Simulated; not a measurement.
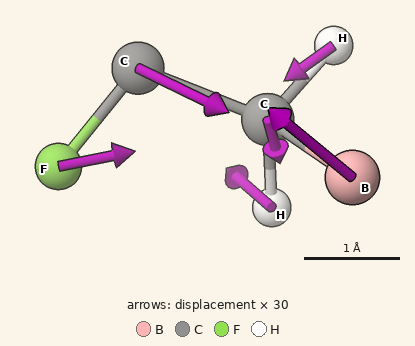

This is a relaxation of C2H2BF. The starting structure is drawn; purple arrows show the displacements, 30 times their true length. The two geometries are superimposed by the best rigid fit.

Style: ball-and-stick. Shown at a tilt.



Theory: RKS PBE0-D4/def2-TZVP.

Input file:
```yaml
crystal:
  periodic: [false, false, false]
  atoms:
    - {symbol: B, position_ang: [-0.993791, 0.981377, -0.939312]}
    - {symbol: C, position_ang: [0.318474, -1.198723, -0.058853]}
    - {symbol: C, position_ang: [0.171326, 0.280032, -0.140694]}
    - {symbol: F, position_ang: [-0.473637, -1.612296, 0.928554]}
    - {symbol: H, position_ang: [1.057135, 0.761157, -0.619531]}
    - {symbol: H, position_ang: [-0.079506, 0.788463, 0.829838]}
basis:
  gaussian: {orbitals: def2-TZVP}
hamiltonian: {xc: pbe0, dispersion: d4}
relax: {f_tol: 0.005, max_steps: 200}
```

Command:
```bash
dft run in.yaml --threads 2 --pin off --events-out ev --progress --plain --max-ram 4352MiB
```

**What did the optimiser do to the structure, and how much energy did it gain?**

After 5 geometry steps the energy has fallen by 2.58 kJ/mol. The largest force component goes from 0.4 to 0.0028 eV/Å. The largest move after the best rigid fit is that of B1, 0.046 Å. By element the largest moves are B 0.046 Å, C 0.042 Å, H 0.035 Å, F 0.028 Å. Among the contacts that change: C2–C3 1.488 → 1.469 Å, C3–H6 1.124 → 1.106 Å, C3–H5 1.116 → 1.100 Å, C2–F4 1.332 → 1.319 Å. Among the angles between lasting bonds that change: B1–C3–H6 94.1° → 97.9°, B1–C3–C2 122.9° → 119.3°.

Timing: the PBE0-D4/def2-TZVP run behind this (6 atoms in its input) took 27 s of wall time on 2 threads of Intel Xeon Platinum 8259CL. The host was shared with other jobs. The program was a development build.
